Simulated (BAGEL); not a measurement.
# HF/6-31G(d) (density fitting with qzvpp-jkfit, spherical functions) run of AlNH4O2 (SMILES [NH2][Al]([OH])[OH])

Aim: the energy change on altering one bond length of AlNH4O2 at HF/6-31G* (density fitting with qzvpp-jkfit, spherical functions), from 2 runs. 

The results are computed with BAGEL 1.2.2.

1 further run of the same task is left out (set aside as unsound or not needed).

## 1. The system as given

AlNH4O2 has 8 atoms, charge 0, and is taken as a singlet. As SMILES, `[NH2][Al]([OH])[OH]`. The shape is that of a PBE0-D4/def2-TZVP optimisation. This is one conformer, not always the lowest.

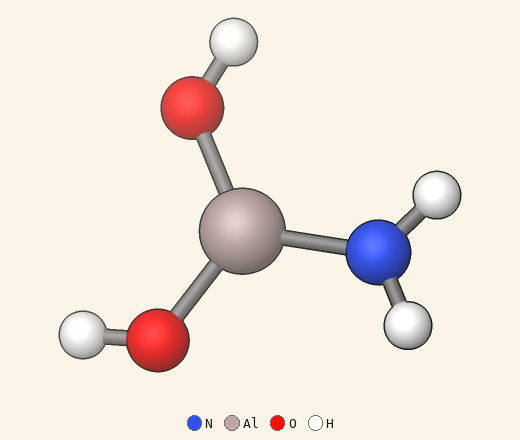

The structure, seen from a chosen angle (nitrogen blue, aluminium light grey, oxygen red, hydrogen white).

## 2. The energy at HF/6-31G(d) (density fitting with qzvpp-jkfit, spherical functions)

The input, hf.json:

```json
{ "bagel" : [

{
  "title" : "molecule",
  "basis" : "6-31gs.json",
  "df_basis" : "qzvpp-jkfit",
  "angstrom" : true,
  "geometry" : [
    { "atom" : "N", "xyz" : [   -0.453400,    1.370900,    0.159000 ] },
    { "atom" : "Al", "xyz" : [    0.021900,   -0.314300,   -0.015200 ] },
    { "atom" : "O", "xyz" : [    1.569400,   -0.806100,   -0.500900 ] },
    { "atom" : "O", "xyz" : [   -1.140100,   -1.496100,    0.324200 ] },
    { "atom" : "H", "xyz" : [    0.132800,    2.170000,   -0.009000 ] },
    { "atom" : "H", "xyz" : [   -1.372600,    1.662000,    0.447700 ] },
    { "atom" : "H", "xyz" : [    2.287000,   -0.213800,   -0.712700 ] },
    { "atom" : "H", "xyz" : [   -0.952800,   -2.429800,    0.251200 ] }
  ]
},
{
  "title" : "hf"
},
{
  "title" : "print",
  "file" : "orbitals.molden",
  "orbitals" : true
}

]}
```

The basis set 6-31G* is read from a file made from the Basis Set Exchange's data (not shown).

On the command line:

```
BAGEL_NUM_THREADS=1 BAGEL hf.json > hf.out
```

Log:

```text
* using 1 threads per process

  ===============================================================
  ===============================================================

  *** Geometry ***

  { "atom" : "N", "xyz" : [     -0.856802,      2.590626,      0.300466 ] },
  { "atom" : "Al", "xyz" : [      0.041385,     -0.593941,     -0.028724 ] },
  { "atom" : "O", "xyz" : [      2.965736,     -1.523308,     -0.946564 ] },
  { "atom" : "O", "xyz" : [     -2.154477,     -2.827219,      0.612649 ] },
  { "atom" : "H", "xyz" : [      0.250956,      4.100706,     -0.017008 ] },
  { "atom" : "H", "xyz" : [     -2.593838,      3.140725,      0.846030 ] },
  { "atom" : "H", "xyz" : [      4.321804,     -0.404023,     -1.346808 ] },
  { "atom" : "H", "xyz" : [     -1.800531,     -4.591657,      0.474699 ] },

  Number of auxiliary basis functions:      431

  Since a DF basis is specified, we compute 2- and 3-index integrals:
    o Being stored without compression. Storage requirement is 0.016 GB

  Number of basis functions:       68
  Number of electrons      :       40

    * METHOD: MOLECULE                             0.15

  *** RHF ***

  === Nuclear Repulsion ===
   161.6987015513

      * DIIS with orbital gradients will be used.

  === RHF iteration (6-31gs.json) ===
      0       -448.12095325          0.03516535           0.04
      1       -448.38795834          0.02157818           0.04
      2       -448.53836056          0.00155425           0.04
      3       -448.53934073          0.00055209           0.04
      4       -448.53945769          0.00013474           0.04
      5       -448.53946693          0.00002998           0.04
      6       -448.53946781          0.00000994           0.04
      7       -448.53946790          0.00000187           0.04
      8       -448.53946790          0.00000052           0.04
      9       -448.53946790          0.00000024           0.04
     10       -448.53946790          0.00000006           0.04
     11       -448.53946790          0.00000002           0.04
     12       -448.53946790          0.00000001           0.04
    * SCF iteration converged.

    * Permanent dipole moment:
           (   -0.466756,    -0.592312,     0.134269) a.u.

    * METHOD: HF                                   0.59

    * METHOD: PRINT                                0.01

  ===============================================================
```

Wall time 0.93 s (1 thread of Arm Neoverse V2, shared host).

## 3. The distorted shape at the same level

The input, hf.json:

```json
{ "bagel" : [

{
  "title" : "molecule",
  "basis" : "6-31gs.json",
  "df_basis" : "qzvpp-jkfit",
  "angstrom" : true,
  "geometry" : [
    { "atom" : "N", "xyz" : [      -0.917641,       1.518437,       0.304707 ] },
    { "atom" : "Al", "xyz" : [      -0.442341,      -0.166763,       0.130507 ] },
    { "atom" : "O", "xyz" : [       1.569400,      -0.806100,      -0.500900 ] },
    { "atom" : "O", "xyz" : [      -1.604341,      -1.348563,       0.469907 ] },
    { "atom" : "H", "xyz" : [      -0.331441,       2.317537,       0.136707 ] },
    { "atom" : "H", "xyz" : [      -1.836841,       1.809537,       0.593407 ] },
    { "atom" : "H", "xyz" : [       2.287000,      -0.213800,      -0.712700 ] },
    { "atom" : "H", "xyz" : [      -1.417041,      -2.282263,       0.396907 ] }
  ]
},

{ "title" : "hf", "charge" : 0 },

{ "title" : "print", "file" : "orbitals.molden", "orbitals" : true }

]}
```

The basis set 6-31G* is read from a file made from the Basis Set Exchange's data (not shown).

On the command line:

```
BAGEL_NUM_THREADS=1 BAGEL hf.json > hf.out
```

Log:

```text
* using 1 threads per process

  ===============================================================
  ===============================================================

  *** Geometry ***

  { "atom" : "N", "xyz" : [     -1.734090,      2.869430,      0.575813 ] },
  { "atom" : "Al", "xyz" : [     -0.835903,     -0.315136,      0.246622 ] },
  { "atom" : "O", "xyz" : [      2.965736,     -1.523308,     -0.946564 ] },
  { "atom" : "O", "xyz" : [     -3.031765,     -2.548415,      0.887996 ] },
  { "atom" : "H", "xyz" : [     -0.626333,      4.379510,      0.258339 ] },
  { "atom" : "H", "xyz" : [     -3.471126,      3.419529,      1.121377 ] },
  { "atom" : "H", "xyz" : [      4.321804,     -0.404023,     -1.346808 ] },
  { "atom" : "H", "xyz" : [     -2.677819,     -4.312852,      0.750046 ] },

  Number of auxiliary basis functions:      431

  Since a DF basis is specified, we compute 2- and 3-index integrals:
    o Being stored without compression. Storage requirement is 0.016 GB

  Number of basis functions:       68
  Number of electrons      :       40

    * METHOD: MOLECULE                             0.15

  *** RHF ***

  === Nuclear Repulsion ===
   150.2171761822

      * DIIS with orbital gradients will be used.

  === RHF iteration (6-31gs.json) ===
      0       -448.02423575          0.03573121           0.04
      1       -448.27706063          0.02386215           0.04
      2       -448.46825713          0.00206640           0.04
      3       -448.46982582          0.00094470           0.04
      4       -448.47020567          0.00018985           0.04
      5       -448.47023359          0.00006873           0.04
      6       -448.47023850          0.00003320           0.04
      7       -448.47023966          0.00001055           0.04
      8       -448.47023977          0.00000287           0.04
      9       -448.47023978          0.00000160           0.04
     10       -448.47023978          0.00000067           0.04
     11       -448.47023978          0.00000027           0.04
     12       -448.47023978          0.00000011           0.04
     13       -448.47023978          0.00000004           0.04
     14       -448.47023978          0.00000002           0.04
     15       -448.47023978          0.00000001           0.04
     16       -448.47023978          0.00000001           0.04
    * SCF iteration converged.

    * Permanent dipole moment:
           (    0.346024,    -0.786979,    -0.119789) a.u.

    * METHOD: HF                                   0.77

    * METHOD: PRINT                                0.01

  ===============================================================
```

Wall time 1.1 s (1 thread of Arm Neoverse V2, shared host).

## 4. Results

Level: HF/6-31G* (density fitting with qzvpp-jkfit, spherical functions).

```
                                                          quantity          value
                                         first shape: total energy  -448.53947 Eh
                                        first shape: dipole moment         1.95 D
                                          first shape: HOMO energy      -10.70 eV
                                          first shape: LUMO energy        3.07 eV
                                        first shape: HOMO–LUMO gap       13.77 eV
                                     distorted shape: total energy  -448.47024 Eh
                                    distorted shape: dipole moment         2.21 D
                                      distorted shape: HOMO energy      -11.16 eV
                                      distorted shape: LUMO energy        2.34 eV
                                    distorted shape: HOMO–LUMO gap       13.51 eV
energy change with the Al2–O3 bond stretched from 1.695 to 2.203 Å       1.884 eV
```

With the Al2–O3 bond stretched from 1.695 to 2.203 Å the energy rises by 1.88 eV (43 kcal/mol). The first shape isn't relaxed at this level, so the change isn't measured from a minimum.
